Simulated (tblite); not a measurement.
Geometry relaxation of C8H9BGeO2S

- system: C8H9BGeO2S, SMILES OB(O)c1cc2sccc2c[c]1[GeH3]
- method: GFN2-xTB geometry optimisation, gas phase (tblite 0.8.0)

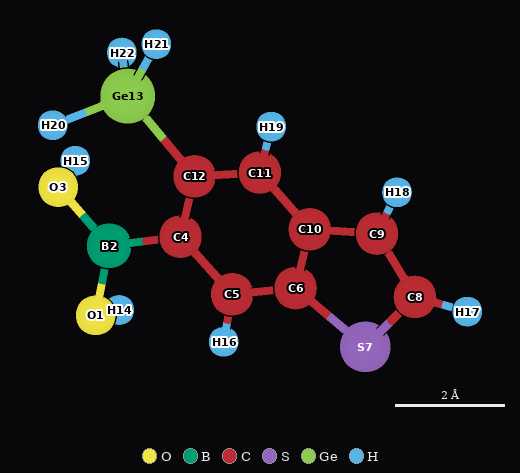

The starting structure (ball-and-stick view, seen at a tilt; atoms are numbered from 1 in the order of the input). Sticks mark near contacts.

The input:
```
{"job": {"xc": "GFN2-xTB", "basis": "xTB", "kind": "relax"}, "charge": 0, "multiplicity": 1}
O     -2.938200    -2.023800     0.663900
B     -2.490500    -0.754100     0.078400
O     -3.468400     0.133600    -0.496200
C     -0.932300    -0.410300     0.068800
C     -0.049100    -1.451800     0.473300
C      1.314500    -1.206300     0.457000
S      2.566400    -2.250400     0.862300
C      3.811600    -1.137700     0.573000
C      3.249200     0.058200     0.148200
C      1.842800     0.013400     0.093300
C      1.001300     1.054100    -0.293700
C     -0.394300     0.851200    -0.294900
Ge    -1.475500     2.377900    -0.796500
H     -2.932200    -2.662300    -0.093500
H     -3.555200    -0.147100    -1.440900
H     -0.410200    -2.427400     0.772900
H      4.864600    -1.329500     0.689600
H      3.829100     0.929800    -0.106600
H      1.424300     2.016300    -0.569600
H     -2.511500     2.667600     0.306100
H     -0.574300     3.633700    -0.975600
H     -2.182500     2.084300    -2.150400
```

The first line tells a small driver script what to run in tblite; the rest is the geometry in Å.

Command:
```bash
OMP_NUM_THREADS=1 python <driver script> task.json out
```

Log:
```
step      E/eV     max force
  0    -986.94571    3.004
  1    -987.33620    1.681
  2    -987.47893    0.795
  3    -987.54549    0.950
  4    -987.61424    0.939
  5    -987.70019    1.123
  6    -987.77965    1.045
  7    -987.86892    0.896
  8    -987.95380    0.855
  9    -988.04303    1.022
 10    -988.10695    1.146
 11    -988.06424    3.094
 12    -988.18413    0.600
 13    -988.21830    0.608
 14    -988.31377    1.128
 15    -988.35538    0.582
 16    -988.41241    0.510
 17    -988.45706    0.470
 18    -988.48665    0.546
 19    -988.50941    0.552
 20    -988.53164    0.504
 21    -988.55369    0.370
 22    -988.59200    0.505
 23    -988.61056    0.381
 24    -988.62687    0.294
 25    -988.63447    0.223
 26    -988.63979    0.155
 27    -988.64299    0.225
 28    -988.64544    0.166
 29    -988.64788    0.144
 30    -988.65144    0.110
 31    -988.65362    0.111
 32    -988.65690    0.157
 33    -988.65930    0.131
 34    -988.66176    0.116
 35    -988.66421    0.119
 36    -988.66702    0.125
 37    -988.66947    0.122
 38    -988.67125    0.103
 39    -988.67264    0.092
 40    -988.67402    0.082
 41    -988.67530    0.073
 42    -988.67637    0.065
 43    -988.67724    0.062
 44    -988.67808    0.065
 45    -988.67892    0.060
 46    -988.67964    0.046
 47    -988.68026    0.054
 48    -988.68095    0.070
 49    -988.68187    0.092
 50    -988.68290    0.082
 51    -988.68374    0.052
 52    -988.68427    0.054
 53    -988.68469    0.066
 54    -988.68523    0.071
 55    -988.68596    0.053
 56    -988.68685    0.062
 57    -988.68776    0.069
 58    -988.68853    0.064
 59    -988.68907    0.054
 60    -988.68942    0.039
 61    -988.68942    0.039
 62    -988.68957    0.033
 63    -988.68993    0.037
 64    -988.69012    0.042
 65    -988.69048    0.036
 66    -988.69081    0.037
 67    -988.69112    0.037
 68    -988.69136    0.043
 69    -988.69161    0.040
 70    -988.69189    0.049
 71    -988.69221    0.045
 72    -988.69251    0.045
 73    -988.69275    0.038
 74    -988.69291    0.023
 75    -988.69304    0.030
 76    -988.69318    0.034
 77    -988.69334    0.039
 78    -988.69351    0.026
 79    -988.69366    0.026
 80    -988.69381    0.030
 81    -988.69396    0.032
 82    -988.69413    0.028
 83    -988.69432    0.029
 84    -988.69452    0.030
 85    -988.69472    0.036
 86    -988.69489    0.030
 87    -988.69505    0.028
 88    -988.69521    0.031
 89    -988.69539    0.039
 90    -988.69555    0.038
 91    -988.69568    0.024
 92    -988.69577    0.025
 93    -988.69588    0.029
 94    -988.69601    0.038
 95    -988.69614    0.029
 96    -988.69624    0.027
 97    -988.69632    0.022
 98    -988.69642    0.035
 99    -988.69655    0.039
100    -988.69667    0.029
101    -988.69678    0.030
102    -988.69687    0.025
103    -988.69697    0.034
104    -988.69707    0.030
105    -988.69717    0.024
106    -988.69726    0.025
107    -988.69735    0.026
108    -988.69743    0.027
109    -988.69750    0.019
110    -988.69755    0.013
111    -988.69760    0.015
112    -988.69763    0.014
113    -988.69766    0.010
114    -988.69768    0.010
115    -988.69770    0.012
116    -988.69771    0.011
117    -988.69772    0.006
118    -988.69773    0.005
119    -988.69774    0.009
120    -988.69775    0.013
121    -988.69776    0.012
122    -988.69777    0.007
123    -988.69778    0.005
124    -988.69778    0.006
125    -988.69779    0.008
126    -988.69780    0.008
127    -988.69781    0.007
128    -988.69782    0.009
129    -988.69784    0.009
130    -988.69785    0.007
131    -988.69786    0.006
132    -988.69787    0.008
133    -988.69788    0.010
134    -988.69789    0.012
135    -988.69791    0.013
136    -988.69793    0.008
137    -988.69794    0.005
138    -988.69794    0.006
139    -988.69795    0.006
140    -988.69795    0.004
141    -988.69796    0.005
142    -988.69796    0.006
143    -988.69797    0.009
144    -988.69798    0.009
145    -988.69799    0.006
146    -988.69799    0.004
147    -988.69800    0.006
148    -988.69800    0.006
149    -988.69801    0.005
150    -988.69801    0.003
```

Trajectory as extended XYZ (Å, eV, eV/Å), 10 of the 12 frames kept, from step=0 to step=150:
```
22
Properties=species:S:1:pos:R:3:forces:R:3 step=0 energy=-986.94571
O    -2.9382   -2.0238    0.6639    0.7840   0.9560  -2.3410
B    -2.4905   -0.7541    0.0784   -0.7380  -0.3930   0.3530
O    -3.4684    0.1336   -0.4962    1.5020  -1.4030  -0.8820
C    -0.9323   -0.4103    0.0688    0.0960  -0.8780   0.5890
C    -0.0491   -1.4518    0.4733   -0.4840   0.8610  -0.4270
C     1.3145   -1.2063    0.4570   -1.2020  -0.1340   0.0320
S     2.5664   -2.2504    0.8623    0.8590  -2.7190   0.9440
C     3.8116   -1.1377    0.5730   -0.5740   2.2110  -0.7910
C     3.2492    0.0582    0.1482    1.3720  -0.9260   0.4120
C     1.8428    0.0134    0.0933    0.2570   1.7750  -0.6540
C     1.0013    1.0541   -0.2937   -1.3620  -0.2070   0.0830
C    -0.3943    0.8512   -0.2949    1.2180  -0.1310   0.0000
Ge   -1.4755    2.3779   -0.7965   -0.9600   0.2130  -0.0780
H    -2.9322   -2.6623   -0.0935   -0.2220   0.6810   1.3240
H    -3.5552   -0.1471   -1.4409   -0.2300   0.5860   1.3280
H    -0.4102   -2.4274    0.7729   -0.1250   0.2240  -0.0450
H     4.8646   -1.3295    0.6896   -0.3200  -0.2310   0.0620
H     3.8291    0.9298   -0.1066   -0.0420  -0.0550   0.0230
H     1.4243    2.0163   -0.5696   -0.1560  -0.1680   0.0390
H    -2.5115    2.6676    0.3061    0.3890   0.0030  -0.5760
H    -0.5743    3.6337   -0.9756   -0.3330  -0.5640   0.0480
H    -2.1825    2.0843   -2.1504    0.2730   0.2970   0.5560
22
Properties=species:S:1:pos:R:3:forces:R:3 step=13 energy=-988.21830
O    -2.7710   -1.9663    0.4383    0.0640  -0.2100   0.0470
B    -2.3782   -0.7590   -0.0165    0.2220  -0.1100  -0.0940
O    -3.0437    0.1596   -0.7568   -0.1880  -0.2840  -0.1330
C    -0.8841   -0.3988    0.1958    0.2670   0.0880   0.0670
C    -0.0202   -1.4311    0.5299    0.1580   0.0450  -0.0470
C     1.3408   -1.2020    0.4668    0.0460  -0.0650   0.1470
S     2.6109   -2.3250    0.8757   -0.0460  -0.0170   0.0190
C     3.8072   -1.1165    0.5576    0.0390  -0.0060  -0.0370
C     3.2918    0.0587    0.1435    0.0240   0.0390  -0.0110
C     1.8683    0.0463    0.0794   -0.0730   0.0350   0.0510
C     0.9846    1.0657   -0.2816   -0.1370  -0.0410   0.0950
C    -0.3770    0.8428   -0.2203   -0.0630   0.2260  -0.1470
Ge   -1.5823    2.2878   -0.7824    0.1300   0.1220  -0.0440
H    -3.1714   -2.7079   -0.0007   -0.4930   0.3210  -0.1550
H    -3.8412   -0.0893   -1.2148   -0.3870   0.0060   0.1020
H    -0.4409   -2.3909    0.7956    0.1930   0.0570   0.0830
H     4.8361   -1.3791    0.7055    0.0410   0.0270  -0.0230
H     3.8748    0.9278   -0.0979    0.0740   0.0120  -0.0160
H     1.3494    2.0354   -0.6037    0.0670  -0.1350   0.0470
H    -2.5912    2.7172    0.2477    0.0620  -0.1180  -0.1590
H    -0.6468    3.4768   -0.9531   -0.0550   0.0170   0.0540
H    -2.2262    2.1674   -2.1395    0.0550  -0.0120   0.1520
22
Properties=species:S:1:pos:R:3:forces:R:3 step=27 energy=-988.64299
O    -2.7659   -2.0767    0.2229    0.2150   0.0560   0.0360
B    -2.3350   -0.8441   -0.1331    0.0090   0.0400   0.0320
O    -3.1185    0.0637   -0.7717   -0.0970   0.0410  -0.0320
C    -0.8401   -0.4482    0.1000   -0.0170  -0.0350  -0.0400
C     0.0376   -1.4277    0.5464    0.0030   0.0200   0.0060
C     1.3947   -1.1692    0.5509   -0.0020  -0.0510  -0.0200
S     2.6719   -2.2842    0.9469   -0.0400  -0.0610   0.0570
C     3.8597   -1.0914    0.5523    0.0020  -0.0140   0.0210
C     3.3352    0.0868    0.1582    0.0150  -0.0010   0.0230
C     1.9089    0.0754    0.1394   -0.0350  -0.0350  -0.0320
C     1.0094    1.0702   -0.2461   -0.0490   0.0020   0.0020
C    -0.3491    0.8197   -0.2804   -0.0470  -0.0340   0.0550
Ge   -1.5437    2.2808   -0.8094    0.0300  -0.1410  -0.0080
H    -3.6616   -2.3192    0.0031   -0.1880  -0.0150  -0.0220
H    -4.0079   -0.2178   -0.9990    0.0540   0.1410   0.0310
H    -0.3592   -2.3812    0.8649    0.0890   0.0280  -0.0660
H     4.8914   -1.3669    0.6408    0.0660   0.0440   0.0110
H     3.9297    0.9368   -0.1174    0.0130   0.0830  -0.0390
H     1.3862    2.0392   -0.5467    0.0080   0.0080   0.0160
H    -2.5931    2.6116    0.1947   -0.0500  -0.0430   0.0460
H    -0.6782    3.5153   -0.9013    0.0350  -0.0190   0.0040
H    -2.1827    2.1463   -2.1465   -0.0150  -0.0150  -0.0790
22
Properties=species:S:1:pos:R:3:forces:R:3 step=54 energy=-988.68523
O    -2.8423   -2.0532    0.2168    0.0000  -0.0260  -0.0080
B    -2.3450   -0.8472   -0.1323   -0.0290  -0.0110  -0.0180
O    -3.0995    0.1390   -0.6899    0.0200   0.0250   0.0180
C    -0.8249   -0.5268    0.0397   -0.0040   0.0170   0.0060
C     0.0714   -1.5026    0.4603    0.0170   0.0180  -0.0300
C     1.4234   -1.2120    0.4940    0.0140   0.0080   0.0030
S     2.7272   -2.2735    0.9558   -0.0390  -0.0580  -0.0140
C     3.8871   -1.0368    0.6064    0.0090   0.0090   0.0050
C     3.3363    0.1183    0.1821   -0.0200   0.0080  -0.0050
C     1.9130    0.0512    0.1102   -0.0230   0.0220   0.0210
C     0.9972    1.0327   -0.2657   -0.0050   0.0160   0.0040
C    -0.3550    0.7586   -0.3019   -0.0010   0.0110  -0.0190
Ge   -1.5509    2.2155   -0.8331   -0.0350  -0.0190   0.0010
H    -3.7711   -2.2126    0.0433    0.0100  -0.0020   0.0340
H    -4.0331   -0.0138   -0.8361   -0.0180  -0.0210   0.0070
H    -0.2924   -2.4796    0.7416    0.0000   0.0330  -0.0200
H     4.9264   -1.2607    0.7425    0.0370  -0.0090   0.0210
H     3.9020    0.9939   -0.0819   -0.0030   0.0060   0.0080
H     1.3553    2.0183   -0.5342    0.0060  -0.0040  -0.0040
H    -2.6196    2.5721    0.1514    0.0150  -0.0240  -0.0190
H    -0.6733    3.4464   -0.8992    0.0560   0.0060  -0.0150
H    -2.1426    2.0921   -2.2010   -0.0080  -0.0040   0.0240
22
Properties=species:S:1:pos:R:3:forces:R:3 step=68 energy=-988.69136
O    -2.8340   -2.0612    0.2181   -0.0050   0.0210   0.0000
B    -2.3486   -0.8498   -0.1309    0.0200   0.0070  -0.0130
O    -3.1138    0.1460   -0.6555   -0.0250  -0.0060   0.0130
C    -0.8253   -0.5301    0.0164    0.0100   0.0040  -0.0210
C     0.0732   -1.5109    0.4191    0.0010   0.0120  -0.0100
C     1.4243   -1.2186    0.4634   -0.0030   0.0080   0.0130
S     2.7248   -2.2826    0.9263    0.0010  -0.0080  -0.0140
C     3.8839   -1.0295    0.6251    0.0080  -0.0300  -0.0040
C     3.3334    0.1284    0.2067   -0.0020  -0.0050  -0.0010
C     1.9118    0.0532    0.1060   -0.0040   0.0050   0.0220
C     0.9961    1.0332   -0.2729    0.0020   0.0030   0.0070
C    -0.3556    0.7570   -0.3179    0.0030  -0.0020  -0.0130
Ge   -1.5452    2.2162   -0.8490    0.0310   0.0030   0.0080
H    -3.7711   -2.2125    0.0895   -0.0040  -0.0160   0.0080
H    -4.0500   -0.0096   -0.7852    0.0030   0.0000   0.0070
H    -0.2936   -2.4906    0.6858    0.0180   0.0180  -0.0120
H     4.9221   -1.2526    0.7797   -0.0040   0.0150   0.0110
H     3.8987    1.0129   -0.0292   -0.0160  -0.0120   0.0080
H     1.3543    2.0202   -0.5357    0.0040   0.0020   0.0040
H    -2.5975    2.5866    0.1430   -0.0160   0.0020   0.0130
H    -0.6413    3.4321   -0.9289   -0.0160  -0.0250  -0.0310
H    -2.1571    2.0814   -2.2050   -0.0060   0.0060   0.0030
22
Properties=species:S:1:pos:R:3:forces:R:3 step=81 energy=-988.69396
O    -2.8187   -2.0589    0.2154   -0.0030  -0.0200   0.0080
B    -2.3460   -0.8462   -0.1450   -0.0100  -0.0050   0.0180
O    -3.1274    0.1481   -0.6469    0.0110   0.0120   0.0070
C    -0.8216   -0.5269   -0.0080   -0.0020   0.0070  -0.0140
C     0.0731   -1.5088    0.3997    0.0010   0.0120  -0.0010
C     1.4229   -1.2161    0.4608    0.0010  -0.0080  -0.0060
S     2.7188   -2.2900    0.9136   -0.0010  -0.0060   0.0010
C     3.8819   -1.0370    0.6303   -0.0020  -0.0050  -0.0020
C     3.3349    0.1275    0.2251   -0.0010  -0.0010   0.0040
C     1.9131    0.0590    0.1206    0.0060  -0.0120  -0.0140
C     1.0006    1.0412   -0.2623    0.0090  -0.0030  -0.0010
C    -0.3500    0.7619   -0.3315    0.0080   0.0120   0.0060
Ge   -1.5457    2.2166   -0.8615   -0.0250  -0.0160  -0.0030
H    -3.7573   -2.2209    0.1155   -0.0070   0.0040  -0.0080
H    -4.0660   -0.0096   -0.7542    0.0080  -0.0060   0.0050
H    -0.2945   -2.4899    0.6587    0.0050   0.0070  -0.0130
H     4.9194   -1.2624    0.7858   -0.0050   0.0090   0.0050
H     3.9049    1.0105   -0.0040   -0.0130   0.0050   0.0150
H     1.3641    2.0300   -0.5108   -0.0150   0.0040  -0.0070
H    -2.5801    2.5864    0.1533    0.0240   0.0110  -0.0180
H    -0.6470    3.4290   -0.9829    0.0070   0.0100   0.0030
H    -2.1900    2.0760   -2.2029    0.0030  -0.0110   0.0150
22
Properties=species:S:1:pos:R:3:forces:R:3 step=95 energy=-988.69614
O    -2.8117   -2.0628    0.2160   -0.0040   0.0070  -0.0150
B    -2.3456   -0.8440   -0.1351    0.0020  -0.0010  -0.0030
O    -3.1371    0.1578   -0.6054   -0.0010  -0.0100   0.0040
C    -0.8194   -0.5256   -0.0241   -0.0020  -0.0060   0.0060
C     0.0758   -1.5139    0.3652    0.0000  -0.0020  -0.0010
C     1.4252   -1.2232    0.4324   -0.0040   0.0070  -0.0010
S     2.7182   -2.3018    0.8808   -0.0150  -0.0010   0.0010
C     3.8778   -1.0374    0.6424    0.0100  -0.0040   0.0020
C     3.3332    0.1323    0.2491    0.0030  -0.0030   0.0090
C     1.9141    0.0591    0.1185    0.0020   0.0020  -0.0120
C     1.0031    1.0437   -0.2633   -0.0050   0.0000   0.0060
C    -0.3474    0.7654   -0.3383   -0.0030  -0.0040   0.0080
Ge   -1.5449    2.2162   -0.8744    0.0250   0.0140  -0.0040
H    -3.7520   -2.2212    0.1250   -0.0020  -0.0020   0.0040
H    -4.0743   -0.0107   -0.7079   -0.0060   0.0200   0.0120
H    -0.2924   -2.4985    0.6079    0.0010  -0.0050  -0.0020
H     4.9121   -1.2611    0.8161    0.0240   0.0100   0.0010
H     3.9028    1.0235    0.0548   -0.0100   0.0060  -0.0030
H     1.3647    2.0354   -0.5030   -0.0010  -0.0030  -0.0010
H    -2.5495    2.6235    0.1535   -0.0040  -0.0050  -0.0020
H    -0.6432    3.4233   -1.0473   -0.0070  -0.0250   0.0030
H    -2.2200    2.0394   -2.1941   -0.0020   0.0050  -0.0110
22
Properties=species:S:1:pos:R:3:forces:R:3 step=122 energy=-988.69777
O    -2.8179   -2.0721    0.1879   -0.0010  -0.0010  -0.0020
B    -2.3478   -0.8477   -0.1362    0.0000  -0.0010   0.0000
O    -3.1416    0.1771   -0.5498    0.0010   0.0000   0.0030
C    -0.8178   -0.5403   -0.0438    0.0000   0.0030   0.0020
C     0.0815   -1.5289    0.3362   -0.0010   0.0000  -0.0010
C     1.4291   -1.2311    0.4147   -0.0020  -0.0010   0.0010
S     2.7266   -2.3039    0.8660   -0.0030   0.0000  -0.0020
C     3.8799   -1.0276    0.6556    0.0010   0.0020   0.0010
C     3.3292    0.1413    0.2684   -0.0020   0.0010  -0.0010
C     1.9127    0.0574    0.1189   -0.0020  -0.0010   0.0030
C     0.9990    1.0392   -0.2617    0.0010   0.0010   0.0020
C    -0.3495    0.7549   -0.3459    0.0010   0.0030  -0.0020
Ge   -1.5404    2.2075   -0.8911    0.0020   0.0070  -0.0010
H    -3.7626   -2.2163    0.1223    0.0010  -0.0040  -0.0030
H    -4.0854    0.0298   -0.6189    0.0000   0.0020   0.0000
H    -0.2815   -2.5187    0.5659   -0.0010   0.0010   0.0020
H     4.9148   -1.2415    0.8400    0.0030  -0.0010   0.0010
H     3.8899    1.0418    0.0912    0.0040  -0.0020  -0.0030
H     1.3566    2.0346   -0.4917    0.0000   0.0010  -0.0020
H    -2.5326    2.6469    0.1361    0.0020  -0.0020  -0.0030
H    -0.6243    3.3982   -1.0917   -0.0030  -0.0050   0.0010
H    -2.2283    2.0188   -2.2037   -0.0010  -0.0030   0.0040
22
Properties=species:S:1:pos:R:3:forces:R:3 step=136 energy=-988.69793
O    -2.8143   -2.0772    0.1702    0.0000   0.0020  -0.0030
B    -2.3476   -0.8467   -0.1355    0.0000   0.0010   0.0030
O    -3.1440    0.1827   -0.5321    0.0000  -0.0020  -0.0010
C    -0.8179   -0.5375   -0.0413   -0.0020  -0.0020  -0.0020
C     0.0807   -1.5267    0.3387    0.0000   0.0000   0.0010
C     1.4284   -1.2295    0.4174    0.0000   0.0020   0.0010
S     2.7243   -2.3029    0.8709    0.0080   0.0020   0.0020
C     3.8793   -1.0284    0.6576    0.0010   0.0000  -0.0030
C     3.3303    0.1401    0.2668   -0.0030  -0.0020   0.0000
C     1.9133    0.0580    0.1195   -0.0030   0.0030  -0.0040
C     1.0002    1.0402   -0.2615   -0.0050   0.0040   0.0020
C    -0.3488    0.7573   -0.3439   -0.0040  -0.0020   0.0000
Ge   -1.5410    2.2080   -0.8916    0.0010  -0.0070   0.0010
H    -3.7584   -2.2237    0.1013    0.0010  -0.0020  -0.0010
H    -4.0878    0.0359   -0.6024    0.0010  -0.0020   0.0010
H    -0.2828   -2.5162    0.5680   -0.0020   0.0010   0.0030
H     4.9142   -1.2428    0.8424    0.0000  -0.0030  -0.0010
H     3.8931    1.0383    0.0840   -0.0020  -0.0030   0.0040
H     1.3579    2.0352   -0.4930    0.0040   0.0000  -0.0020
H    -2.5321    2.6508    0.1350    0.0040   0.0020  -0.0020
H    -0.6263    3.3974   -1.1006    0.0000   0.0020  -0.0030
H    -2.2311    2.0071   -2.2013    0.0000   0.0050   0.0040
22
Properties=species:S:1:pos:R:3:forces:R:3 step=150 energy=-988.69801
O    -2.8113   -2.0818    0.1572    0.0000   0.0000   0.0000
B    -2.3475   -0.8471   -0.1354   -0.0010   0.0010   0.0010
O    -3.1455    0.1850   -0.5212   -0.0010   0.0020  -0.0010
C    -0.8182   -0.5369   -0.0398    0.0010  -0.0010  -0.0010
C     0.0800   -1.5256    0.3422    0.0000  -0.0010   0.0000
C     1.4278   -1.2290    0.4204    0.0000   0.0000  -0.0010
S     2.7242   -2.3026    0.8727   -0.0010   0.0010   0.0010
C     3.8792   -1.0287    0.6573    0.0000   0.0000  -0.0010
C     3.3297    0.1398    0.2674    0.0010   0.0010  -0.0010
C     1.9127    0.0581    0.1207    0.0000   0.0010   0.0020
C     0.9999    1.0403   -0.2615    0.0010   0.0000   0.0000
C    -0.3491    0.7575   -0.3441    0.0010   0.0000   0.0010
Ge   -1.5405    2.2085   -0.8929    0.0000   0.0000   0.0000
H    -3.7549   -2.2309    0.0872    0.0000   0.0010  -0.0010
H    -4.0892    0.0375   -0.5911   -0.0010  -0.0010  -0.0010
H    -0.2845   -2.5144    0.5736    0.0000  -0.0010   0.0010
H     4.9142   -1.2439    0.8403   -0.0010   0.0010   0.0000
H     3.8925    1.0381    0.0855    0.0000   0.0010  -0.0010
H     1.3590    2.0344   -0.4952   -0.0010   0.0000   0.0000
H    -2.5264    2.6583    0.1355    0.0030  -0.0010   0.0000
H    -0.6252    3.3961   -1.1111    0.0010  -0.0030   0.0010
H    -2.2373    2.0067   -2.1989   -0.0010  -0.0010   0.0010
```

Summary:

- outcome: converged
- total energy: −988.6980 eV
- hardware: 1 CPU thread, shared host
- wall time: 2.3 s
- peak memory: 1.1 GiB

Hardware: one thread of AMD EPYC 7B13. The machine was shared with other jobs.
